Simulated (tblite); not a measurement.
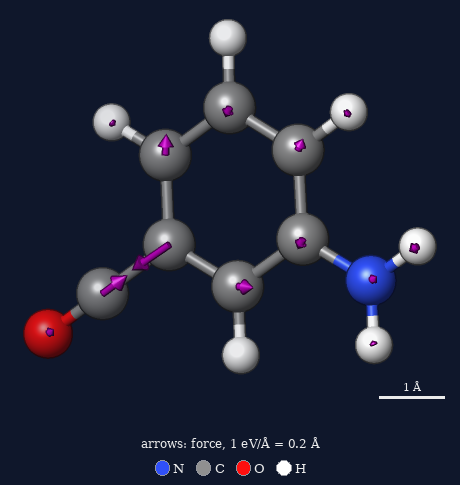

Starting geometry of C7H6NO (multiplicity 2) with the computed forces as purple arrows. A ball-and-stick model, seen at a tilt.

Method: GFN2-xTB geometry optimisation, gas phase (tblite 0.8.0). 

Q: Is this structure relaxed? If not, where do the atoms go?

A: It isn't relaxed: the largest force vector, on a C atom, is 4.00 eV/Å. The final displacements follow the starting forces only in part (cosine between the two patterns 0.36). The energy falls by 7.20 kcal/mol in 41 geometry steps. An H atom moves most after the best rigid fit: 0.15 Å. By element the largest moves are H 0.15 Å, N 0.14 Å, O 0.09 Å, C 0.07 Å. Some distances before and after: C–C 1.436 → 1.334 Å, C–C 1.393 → 1.432 Å, C–C 1.407 → 1.380 Å, C–C 1.394 → 1.369 Å. Bond angles that change, for instance: C–N–H 122.0° → 116.3°, C–N–H 120.3° → 116.1°, H–N–H 117.4° → 114.5°. Cost: 0.23 s on 1 thread of Arm Neoverse V2, with other jobs on the host.
